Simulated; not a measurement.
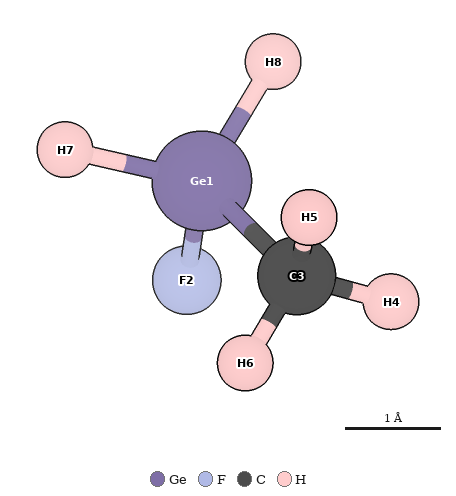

Figure 1. The structure as given in the input (ball-and-stick view, seen at a tilt; atoms are numbered from 1 in the order of the input). Sticks mark near contacts.

**Molecular dynamics, with input and output: CH$_{5}$FGe (part 1 of 4)**

System: CH$_{5}$FGe.
Method: RKS B3LYP/def2-SVP.

It belongs to a series of runs on one base structure; here: dynamics from the start. Figures and captions count atoms from 1; the log counts them from 0 in places.

**The input**
```yaml
crystal:
  periodic: [false, false, false]
  atoms:
    - { symbol: Ge, position_ang: [-0.004563, 0.013297, -0.06796] }
    - { symbol: F, position_ang: [0.00485, -0.269066, 1.665774] }
    - { symbol: C, position_ang: [1.855273, 0.00433, -0.658631] }
    - { symbol: H, position_ang: [2.321573, -0.965507, -0.430763] }
    - { symbol: H, position_ang: [1.90644, 0.175271, -1.745208] }
    - { symbol: H, position_ang: [2.418453, 0.799474, -0.148421] }
    - { symbol: H, position_ang: [-0.690618, 1.38065, -0.269467] }
    - { symbol: H, position_ang: [-0.830108, -1.138448, -0.678624] }
basis:
  gaussian: { orbitals: def2-SVP }
hamiltonian:
  xc: b3lyp
md:
  timestep: 0.5
  n_steps: 100
  ensemble: nve
  temperature: 2000.0
  initial_velocities: maxwell_boltzmann
  seed: 645242
  masses: [{ species: H, mass: 10.0 }]
```

Command:
```bash
dft run input.yaml --threads 1 --pin off --max-ram 2048MiB --backend cpu --events-out ev --progress --plain --runs-dir out
```

**Output**
```
Engine: dft, x86_64-unknown-linux-gnu
Functional definition: B3LYP
  parameter a0 = 0.2
  parameter ax = 0.72
  parameter ac = 0.81
  exchange = (1 - a0 - ax)*slater_x + ax*b88_x + a0*exact_x
  correlation = (1 - ac)*vwn_rpa_c + ac*lyp_c
912 factors; integrals over basis functions are off by at most 5.9e-4 eV
mean field evaluation 1: about -60339.7660 eV, gradient 5.5e1 eV
mean field evaluation 2: about -60333.4820 eV, gradient 7.9e1 eV
mean field evaluation 4: about -60345.8667 eV, gradient 3.6e0 eV
mean field evaluation 8: about -60345.9016 eV, gradient 4.5e-2 eV
mean field -60345.90160930 eV, -2217.6709802204 hartree, gradient 1.1e-5 eV, S^2 0.000000; 0 other end points of the search recorded, 0 dependent functions left out
the calculation of the forces begins
reference -60345.90183618 eV, -2217.6709885582 hartree; 26, 26 occupied and 59, 59 virtual orbitals, 912 factors
md step     0: t =     0.00 fs  T =  2000.0 K  F+E_penalty+E_count = -60345.90160930 eV  E_kin = 1.551120 eV  conserved = -60344.35048931 eV  (24 SCF iters)
these checks for a lower state are left out or cut short: starts, cluster_reference, orbital_swaps, neighbouring_geometries, increment
912 factors; integrals over basis functions are off by at most 6.0e-4 eV
mean field evaluation 16: about -60345.8882 eV, gradient 8.0e-1 eV
mean field -60345.89707542 eV, -2217.6708136035 hartree, gradient 7.7e-5 eV, S^2 0.000000; 0 other end points of the search recorded, 0 dependent functions left out
the calculation of the forces begins
reference -60345.89730225 eV, -2217.6708219395 hartree; 26, 26 occupied and 59, 59 virtual orbitals, 912 factors
md step     1: t =     0.50 fs  T =  1994.1 K  F+E_penalty+E_count = -60345.89707542 eV  E_kin = 1.546580 eV  conserved = -60344.35049576 eV  (25 SCF iters)
[... from here on the SCF iterations and repeated set-up lines of each step are left out, up to the last step ...]
md step     2: t =     1.00 fs  T =  1976.5 K  F+E_penalty+E_count = -60345.88340324 eV  E_kin = 1.532920 eV  conserved = -60344.35048276 eV  (25 SCF iters)
md step     3: t =     1.50 fs  T =  1947.5 K  F+E_penalty+E_count = -60345.86085815 eV  E_kin = 1.510407 eV  conserved = -60344.35045109 eV  (25 SCF iters)
md step     4: t =     2.00 fs  T =  1907.8 K  F+E_penalty+E_count = -60345.82999535 eV  E_kin = 1.479593 eV  conserved = -60344.35040253 eV  (25 SCF iters)
md step     5: t =     2.50 fs  T =  1858.4 K  F+E_penalty+E_count = -60345.79163479 eV  E_kin = 1.441296 eV  conserved = -60344.35033919 eV  (25 SCF iters)
md step     6: t =     3.00 fs  T =  1800.7 K  F+E_penalty+E_count = -60345.74682422 eV  E_kin = 1.396560 eV  conserved = -60344.35026453 eV  (25 SCF iters)
md step     7: t =     3.50 fs  T =  1736.3 K  F+E_penalty+E_count = -60345.69678859 eV  E_kin = 1.346607 eV  conserved = -60344.35018164 eV  (25 SCF iters)
md step     8: t =     4.00 fs  T =  1666.9 K  F+E_penalty+E_count = -60345.64287568 eV  E_kin = 1.292781 eV  conserved = -60344.35009453 eV  (25 SCF iters)
md step     9: t =     4.50 fs  T =  1594.3 K  F+E_penalty+E_count = -60345.58649606 eV  E_kin = 1.236489 eV  conserved = -60344.35000688 eV  (25 SCF iters)
md step    10: t =     5.00 fs  T =  1520.4 K  F+E_penalty+E_count = -60345.52906470 eV  E_kin = 1.179143 eV  conserved = -60344.34992192 eV  (25 SCF iters)
md step    11: t =     5.50 fs  T =  1446.8 K  F+E_penalty+E_count = -60345.47194710 eV  E_kin = 1.122104 eV  conserved = -60344.34984262 eV  (25 SCF iters)
md step    12: t =     6.00 fs  T =  1375.3 K  F+E_penalty+E_count = -60345.41641203 eV  E_kin = 1.066640 eV  conserved = -60344.34977167 eV  (25 SCF iters)
md step    13: t =     6.50 fs  T =  1307.3 K  F+E_penalty+E_count = -60345.36359199 eV  E_kin = 1.013881 eV  conserved = -60344.34971078 eV  (25 SCF iters)
md step    14: t =     7.00 fs  T =  1244.0 K  F+E_penalty+E_count = -60345.31445407 eV  E_kin = 0.964793 eV  conserved = -60344.34966150 eV  (25 SCF iters)
md step    15: t =     7.50 fs  T =  1186.4 K  F+E_penalty+E_count = -60345.26977917 eV  E_kin = 0.920154 eV  conserved = -60344.34962560 eV  (25 SCF iters)
md step    16: t =     8.00 fs  T =  1135.4 K  F+E_penalty+E_count = -60345.23014543 eV  E_kin = 0.880544 eV  conserved = -60344.34960152 eV  (22 SCF iters)
md step    17: t =     8.50 fs  T =  1091.3 K  F+E_penalty+E_count = -60345.19592794 eV  E_kin = 0.846338 eV  conserved = -60344.34959020 eV  (22 SCF iters)
md step    18: t =     9.00 fs  T =  1054.3 K  F+E_penalty+E_count = -60345.16729549 eV  E_kin = 0.817704 eV  conserved = -60344.34959137 eV  (22 SCF iters)
md step    19: t =     9.50 fs  T =  1024.6 K  F+E_penalty+E_count = -60345.14421775 eV  E_kin = 0.794613 eV  conserved = -60344.34960429 eV  (24 SCF iters)
md step    20: t =    10.00 fs  T =  1001.7 K  F+E_penalty+E_count = -60345.12647785 eV  E_kin = 0.776850 eV  conserved = -60344.34962778 eV  (22 SCF iters)
md step    21: t =    10.50 fs  T =   985.1 K  F+E_penalty+E_count = -60345.11369108 eV  E_kin = 0.764031 eV  conserved = -60344.34966050 eV  (22 SCF iters)
md step    22: t =    11.00 fs  T =   974.3 K  F+E_penalty+E_count = -60345.10532886 eV  E_kin = 0.755628 eV  conserved = -60344.34970048 eV  (22 SCF iters)
md step    23: t =    11.50 fs  T =   968.3 K  F+E_penalty+E_count = -60345.10074911 eV  E_kin = 0.751004 eV  conserved = -60344.34974561 eV  (25 SCF iters)
md step    24: t =    12.00 fs  T =   966.3 K  F+E_penalty+E_count = -60345.09923021 eV  E_kin = 0.749437 eV  conserved = -60344.34979301 eV  (25 SCF iters)
md step    25: t =    12.50 fs  T =   967.3 K  F+E_penalty+E_count = -60345.10001059 eV  E_kin = 0.750170 eV  conserved = -60344.34984083 eV  (25 SCF iters)
md step    26: t =    13.00 fs  T =   970.2 K  F+E_penalty+E_count = -60345.10232617 eV  E_kin = 0.752440 eV  conserved = -60344.34988623 eV  (25 SCF iters)
md step    27: t =    13.50 fs  T =   974.2 K  F+E_penalty+E_count = -60345.10545069 eV  E_kin = 0.755524 eV  conserved = -60344.34992686 eV  (25 SCF iters)
md step    28: t =    14.00 fs  T =   978.4 K  F+E_penalty+E_count = -60345.10873182 eV  E_kin = 0.758771 eV  conserved = -60344.34996067 eV  (25 SCF iters)
md step    29: t =    14.50 fs  T =   982.0 K  F+E_penalty+E_count = -60345.11162278 eV  E_kin = 0.761637 eV  conserved = -60344.34998602 eV  (25 SCF iters)
md step    30: t =    15.00 fs  T =   984.7 K  F+E_penalty+E_count = -60345.11370709 eV  E_kin = 0.763706 eV  conserved = -60344.35000152 eV  (25 SCF iters)
md step    31: t =    15.50 fs  T =   986.0 K  F+E_penalty+E_count = -60345.11471577 eV  E_kin = 0.764709 eV  conserved = -60344.35000678 eV  (25 SCF iters)
md step    32: t =    16.00 fs  T =   985.8 K  F+E_penalty+E_count = -60345.11453441 eV  E_kin = 0.764532 eV  conserved = -60344.35000277 eV  (26 SCF iters)
md step    33: t =    16.50 fs  T =   984.1 K  F+E_penalty+E_count = -60345.11319680 eV  E_kin = 0.763207 eV  conserved = -60344.34998964 eV  (25 SCF iters)
md step    34: t =    17.00 fs  T =   981.1 K  F+E_penalty+E_count = -60345.11087188 eV  E_kin = 0.760902 eV  conserved = -60344.34996971 eV  (25 SCF iters)
md step    35: t =    17.50 fs  T =   977.2 K  F+E_penalty+E_count = -60345.10783385 eV  E_kin = 0.757889 eV  conserved = -60344.34994516 eV  (25 SCF iters)
md step    36: t =    18.00 fs  T =   972.9 K  F+E_penalty+E_count = -60345.10442479 eV  E_kin = 0.754506 eV  conserved = -60344.34991891 eV  (25 SCF iters)
md step    37: t =    18.50 fs  T =   968.5 K  F+E_penalty+E_count = -60345.10100777 eV  E_kin = 0.751113 eV  conserved = -60344.34989454 eV  (25 SCF iters)
md step    38: t =    19.00 fs  T =   964.5 K  F+E_penalty+E_count = -60345.09791460 eV  E_kin = 0.748039 eV  conserved = -60344.34987525 eV  (25 SCF iters)
md step    39: t =    19.50 fs  T =   961.3 K  F+E_penalty+E_count = -60345.09539425 eV  E_kin = 0.745531 eV  conserved = -60344.34986277 eV  (25 SCF iters)
md step    40: t =    20.00 fs  T =   958.9 K  F+E_penalty+E_count = -60345.09357330 eV  E_kin = 0.743712 eV  conserved = -60344.34986174 eV  (25 SCF iters)
md step    41: t =    20.50 fs  T =   957.4 K  F+E_penalty+E_count = -60345.09241708 eV  E_kin = 0.742546 eV  conserved = -60344.34987158 eV  (25 SCF iters)
md step    42: t =    21.00 fs  T =   956.5 K  F+E_penalty+E_count = -60345.09172172 eV  E_kin = 0.741830 eV  conserved = -60344.34989210 eV  (25 SCF iters)
md step    43: t =    21.50 fs  T =   955.7 K  F+E_penalty+E_count = -60345.09111930 eV  E_kin = 0.741198 eV  conserved = -60344.34992144 eV  (26 SCF iters)
md step    44: t =    22.00 fs  T =   954.3 K  F+E_penalty+E_count = -60345.09010701 eV  E_kin = 0.740149 eV  conserved = -60344.34995758 eV  (25 SCF iters)
md step    45: t =    22.50 fs  T =   951.7 K  F+E_penalty+E_count = -60345.08808955 eV  E_kin = 0.738094 eV  conserved = -60344.34999520 eV  (25 SCF iters)
md step    46: t =    23.00 fs  T =   946.9 K  F+E_penalty+E_count = -60345.08444232 eV  E_kin = 0.734411 eV  conserved = -60344.35003111 eV  (25 SCF iters)
md step    47: t =    23.50 fs  T =   939.3 K  F+E_penalty+E_count = -60345.07857108 eV  E_kin = 0.728510 eV  conserved = -60344.35006070 eV  (26 SCF iters)
md step    48: t =    24.00 fs  T =   928.2 K  F+E_penalty+E_count = -60345.06997696 eV  E_kin = 0.719895 eV  conserved = -60344.35008146 eV  (25 SCF iters)
md step    49: t =    24.50 fs  T =   913.2 K  F+E_penalty+E_count = -60345.05830666 eV  E_kin = 0.708216 eV  conserved = -60344.35009027 eV  (26 SCF iters)
md step    50: t =    25.00 fs  T =   893.9 K  F+E_penalty+E_count = -60345.04339412 eV  E_kin = 0.693308 eV  conserved = -60344.35008597 eV  (26 SCF iters)
md step    51: t =    25.50 fs  T =   870.6 K  F+E_penalty+E_count = -60345.02528075 eV  E_kin = 0.675213 eV  conserved = -60344.35006810 eV  (25 SCF iters)
md step    52: t =    26.00 fs  T =   843.5 K  F+E_penalty+E_count = -60345.00421965 eV  E_kin = 0.654181 eV  conserved = -60344.35003817 eV  (25 SCF iters)
md step    53: t =    26.50 fs  T =   813.2 K  F+E_penalty+E_count = -60344.98065845 eV  E_kin = 0.630661 eV  conserved = -60344.34999793 eV  (26 SCF iters)
md step    54: t =    27.00 fs  T =   780.4 K  F+E_penalty+E_count = -60344.95520899 eV  E_kin = 0.605259 eV  conserved = -60344.34995038 eV  (25 SCF iters)
md step    55: t =    27.50 fs  T =   746.2 K  F+E_penalty+E_count = -60344.92860209 eV  E_kin = 0.578703 eV  conserved = -60344.34989862 eV  (26 SCF iters)
md step    56: t =    28.00 fs  T =   711.5 K  F+E_penalty+E_count = -60344.90163612 eV  E_kin = 0.551790 eV  conserved = -60344.34984633 eV  (26 SCF iters)
md step    57: t =    28.50 fs  T =   677.3 K  F+E_penalty+E_count = -60344.87512109 eV  E_kin = 0.525324 eV  conserved = -60344.34979703 eV  (22 SCF iters)
md step    58: t =    29.00 fs  T =   644.8 K  F+E_penalty+E_count = -60344.84982510 eV  E_kin = 0.500072 eV  conserved = -60344.34975332 eV  (23 SCF iters)
md step    59: t =    29.50 fs  T =   614.7 K  F+E_penalty+E_count = -60344.82642921 eV  E_kin = 0.476712 eV  conserved = -60344.34971758 eV  (22 SCF iters)
md step    60: t =    30.00 fs  T =   587.7 K  F+E_penalty+E_count = -60344.80549161 eV  E_kin = 0.455800 eV  conserved = -60344.34969111 eV  (25 SCF iters)
md step    61: t =    30.50 fs  T =   564.4 K  F+E_penalty+E_count = -60344.78742650 eV  E_kin = 0.437752 eV  conserved = -60344.34967429 eV  (23 SCF iters)
md step    62: t =    31.00 fs  T =   545.2 K  F+E_penalty+E_count = -60344.77249740 eV  E_kin = 0.422831 eV  conserved = -60344.34966666 eV  (23 SCF iters)
md step    63: t =    31.50 fs  T =   530.1 K  F+E_penalty+E_count = -60344.76082411 eV  E_kin = 0.411157 eV  conserved = -60344.34966695 eV  (23 SCF iters)
md step    64: t =    32.00 fs  T =   519.3 K  F+E_penalty+E_count = -60344.75240132 eV  E_kin = 0.402728 eV  conserved = -60344.34967326 eV  (23 SCF iters)
md step    65: t =    32.50 fs  T =   512.5 K  F+E_penalty+E_count = -60344.74712545 eV  E_kin = 0.397442 eV  conserved = -60344.34968372 eV  (22 SCF iters)
md step    66: t =    33.00 fs  T =   509.5 K  F+E_penalty+E_count = -60344.74482484 eV  E_kin = 0.395128 eV  conserved = -60344.34969640 eV  (22 SCF iters)
md step    67: t =    33.50 fs  T =   510.1 K  F+E_penalty+E_count = -60344.74529005 eV  E_kin = 0.395580 eV  conserved = -60344.34970958 eV  (22 SCF iters)
md step    68: t =    34.00 fs  T =   513.9 K  F+E_penalty+E_count = -60344.74830073 eV  E_kin = 0.398579 eV  conserved = -60344.34972192 eV  (21 SCF iters)
md step    69: t =    34.50 fs  T =   520.8 K  F+E_penalty+E_count = -60344.75364657 eV  E_kin = 0.403914 eV  conserved = -60344.34973262 eV  (21 SCF iters)
md step    70: t =    35.00 fs  T =   530.5 K  F+E_penalty+E_count = -60344.76114101 eV  E_kin = 0.411400 eV  conserved = -60344.34974133 eV  (23 SCF iters)
md step    71: t =    35.50 fs  T =   542.7 K  F+E_penalty+E_count = -60344.77062781 eV  E_kin = 0.420880 eV  conserved = -60344.34974811 eV  (23 SCF iters)
md step    72: t =    36.00 fs  T =   557.3 K  F+E_penalty+E_count = -60344.78198130 eV  E_kin = 0.432228 eV  conserved = -60344.34975331 eV  (23 SCF iters)
md step    73: t =    36.50 fs  T =   574.2 K  F+E_penalty+E_count = -60344.79510185 eV  E_kin = 0.445344 eV  conserved = -60344.34975749 eV  (22 SCF iters)
md step    74: t =    37.00 fs  T =   593.3 K  F+E_penalty+E_count = -60344.80990843 eV  E_kin = 0.460147 eV  conserved = -60344.34976123 eV  (22 SCF iters)
md step    75: t =    37.50 fs  T =   614.5 K  F+E_penalty+E_count = -60344.82633036 eV  E_kin = 0.476565 eV  conserved = -60344.34976505 eV  (22 SCF iters)
md step    76: t =    38.00 fs  T =   637.6 K  F+E_penalty+E_count = -60344.84429970 eV  E_kin = 0.494530 eV  conserved = -60344.34976932 eV  (22 SCF iters)
md step    77: t =    38.50 fs  T =   662.7 K  F+E_penalty+E_count = -60344.86374603 eV  E_kin = 0.513972 eV  conserved = -60344.34977418 eV  (22 SCF iters)
md step    78: t =    39.00 fs  T =   689.6 K  F+E_penalty+E_count = -60344.88459407 eV  E_kin = 0.534815 eV  conserved = -60344.34977957 eV  (23 SCF iters)
md step    79: t =    39.50 fs  T =   718.2 K  F+E_penalty+E_count = -60344.90676454 eV  E_kin = 0.556979 eV  conserved = -60344.34978522 eV  (22 SCF iters)
md step    80: t =    40.00 fs  T =   748.3 K  F+E_penalty+E_count = -60344.93017778 eV  E_kin = 0.580387 eV  conserved = -60344.34979074 eV  (23 SCF iters)
md step    81: t =    40.50 fs  T =   780.0 K  F+E_penalty+E_count = -60344.95475935 eV  E_kin = 0.604964 eV  conserved = -60344.34979568 eV  (22 SCF iters)
md step    82: t =    41.00 fs  T =   813.1 K  F+E_penalty+E_count = -60344.98044604 eV  E_kin = 0.630646 eV  conserved = -60344.34979965 eV  (23 SCF iters)
md step    83: t =    41.50 fs  T =   847.6 K  F+E_penalty+E_count = -60345.00719073 eV  E_kin = 0.657388 eV  conserved = -60344.34980230 eV  (24 SCF iters)
md step    84: t =    42.00 fs  T =   883.4 K  F+E_penalty+E_count = -60345.03496513 eV  E_kin = 0.685161 eV  conserved = -60344.34980409 eV  (22 SCF iters)
md step    85: t =    42.50 fs  T =   920.6 K  F+E_penalty+E_count = -60345.06375630 eV  E_kin = 0.713951 eV  conserved = -60344.34980514 eV  (23 SCF iters)
md step    86: t =    43.00 fs  T =   959.0 K  F+E_penalty+E_count = -60345.09355988 eV  E_kin = 0.743753 eV  conserved = -60344.34980652 eV  (23 SCF iters)
md step    87: t =    43.50 fs  T =   998.7 K  F+E_penalty+E_count = -60345.12436542 eV  E_kin = 0.774556 eV  conserved = -60344.34980954 eV  (22 SCF iters)
md step    88: t =    44.00 fs  T =  1039.7 K  F+E_penalty+E_count = -60345.15613670 eV  E_kin = 0.806321 eV  conserved = -60344.34981577 eV  (26 SCF iters)
md step    89: t =    44.50 fs  T =  1081.7 K  F+E_penalty+E_count = -60345.18878749 eV  E_kin = 0.838961 eV  conserved = -60344.34982670 eV  (25 SCF iters)
md step    90: t =    45.00 fs  T =  1124.8 K  F+E_penalty+E_count = -60345.22215641 eV  E_kin = 0.872312 eV  conserved = -60344.34984411 eV  (26 SCF iters)
md step    91: t =    45.50 fs  T =  1168.3 K  F+E_penalty+E_count = -60345.25598225 eV  E_kin = 0.906113 eV  conserved = -60344.34986923 eV  (25 SCF iters)
md step    92: t =    46.00 fs  T =  1212.0 K  F+E_penalty+E_count = -60345.28988547 eV  E_kin = 0.939983 eV  conserved = -60344.34990241 eV  (26 SCF iters)
md step    93: t =    46.50 fs  T =  1255.1 K  F+E_penalty+E_count = -60345.32336068 eV  E_kin = 0.973417 eV  conserved = -60344.34994404 eV  (26 SCF iters)
md step    94: t =    47.00 fs  T =  1296.9 K  F+E_penalty+E_count = -60345.35577887 eV  E_kin = 1.005786 eV  conserved = -60344.34999245 eV  (25 SCF iters)
md step    95: t =    47.50 fs  T =  1336.3 K  F+E_penalty+E_count = -60345.38640896 eV  E_kin = 1.036363 eV  conserved = -60344.35004595 eV  (26 SCF iters)
md step    96: t =    48.00 fs  T =  1372.4 K  F+E_penalty+E_count = -60345.41444960 eV  E_kin = 1.064350 eV  conserved = -60344.35010001 eV  (25 SCF iters)
md step    97: t =    48.50 fs  T =  1404.1 K  F+E_penalty+E_count = -60345.43908371 eV  E_kin = 1.088930 eV  conserved = -60344.35015322 eV  (25 SCF iters)
md step    98: t =    49.00 fs  T =  1430.4 K  F+E_penalty+E_count = -60345.45952953 eV  E_kin = 1.109330 eV  conserved = -60344.35019998 eV  (25 SCF iters)
md step    99: t =    49.50 fs  T =  1450.4 K  F+E_penalty+E_count = -60345.47510896 eV  E_kin = 1.124872 eV  conserved = -60344.35023665 eV  (25 SCF iters)
these checks for a lower state are left out or cut short: starts, cluster_reference, orbital_swaps, neighbouring_geometries, increment
912 factors; integrals over basis functions are off by at most 4.9e-4 eV
mean field -60345.48530588 eV, -2217.6556813521 hartree, gradient 7.7e-5 eV, S^2 0.000000; 0 other end points of the search recorded, 0 dependent functions left out
the calculation of the forces begins
reference -60345.48553182 eV, -2217.6556896552 hartree; 26, 26 occupied and 59, 59 virtual orbitals, 912 factors
912 factors; integrals over basis functions are off by at most 4.9e-4 eV
mean field -60345.48530588 eV, -2217.6556813521 hartree, gradient 7.7e-5 eV, S^2 0.000000; 1 other end points of the search recorded, 0 dependent functions left out
the calculation of the forces begins
reference -60345.48553182 eV, -2217.6556896552 hartree; 26, 26 occupied and 59, 59 virtual orbitals, 912 factors
md step   100: t =    50.00 fs  T =  1463.5 K  F+E_penalty+E_count = -60345.48530588 eV  E_kin = 1.135046 eV  conserved = -60344.35025958 eV  (25 SCF iters)
```

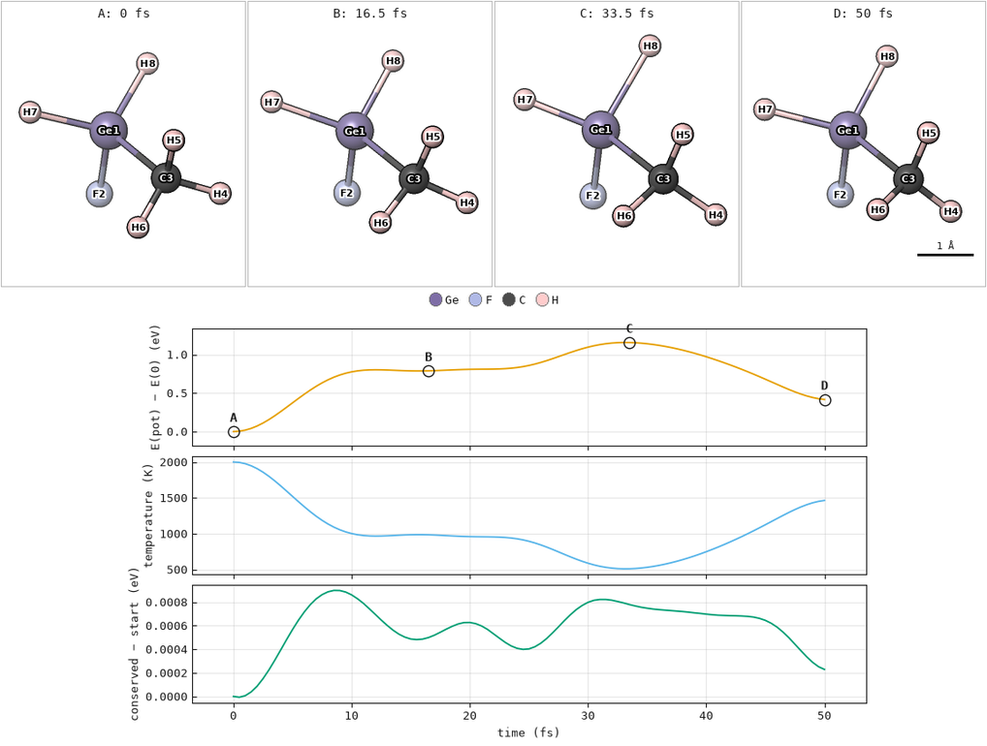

Figure 2. Frames of the molecular dynamics (ball-and-stick, seen at a tilt) above the curves, on which the letters mark them. The trajectory kept here has 101 frames over 50 fs. The temperature starts at 2000 K, ranges from 509 to 2000 K and averages 836 K over the second half. The potential energy ends 0.416 eV above its first value. The conserved quantity stays within 0.00091 eV. After an unweighted best fit of the last frame on the first, the root-mean-square displacement is 0.34 Å.

Time and hardware: the B3LYP/def2-SVP dynamics run behind this (8 atoms in its input) took 6.5 min on one thread of Intel Xeon Platinum 8175M (Skylake/Cascade Lake), with a peak memory of 0.18 GiB. The host was shared, so the time is rough. The program was a development build.
